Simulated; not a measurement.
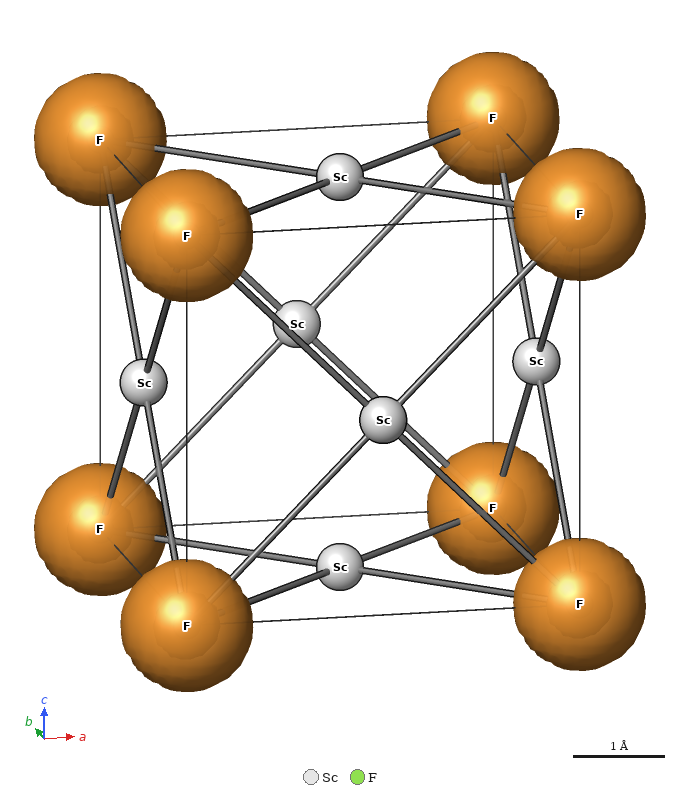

Figure. Sc3F. Isosurface of the electron localisation function at 0.75 (orange), seen slightly off an axis. Only the valence region is drawn (cores and ρ < 0.01 e/Å³ removed). Sticks mark near contacts.

Space group Pm-3m; started from the Cu3Au (L1_2)_221 prototype, which need not be the ambient phase.

Method: DFT r2SCAN, scalar-relativistic, plane waves, PAW.

Core electrons are frozen (PAW), and the valence fields are smoothed inside the atomic spheres.

> Describe the localisation domains.

The surface consists of one region wrapped around F (its valence shell), counted in one cell of 4 atoms. Regions shared between cells count once.

Values along some short contacts:
Sc–F (3.15 Å): the ELF is about 0.05 at the midpoint: no localised pair shows between them.

The r2SCAN cell relaxation behind this (4 atoms in its input) took 89 s of wall time on one thread of Arm Neoverse V2, with a peak memory of 0.63 GiB. The host was shared with other jobs. The program was a development build.
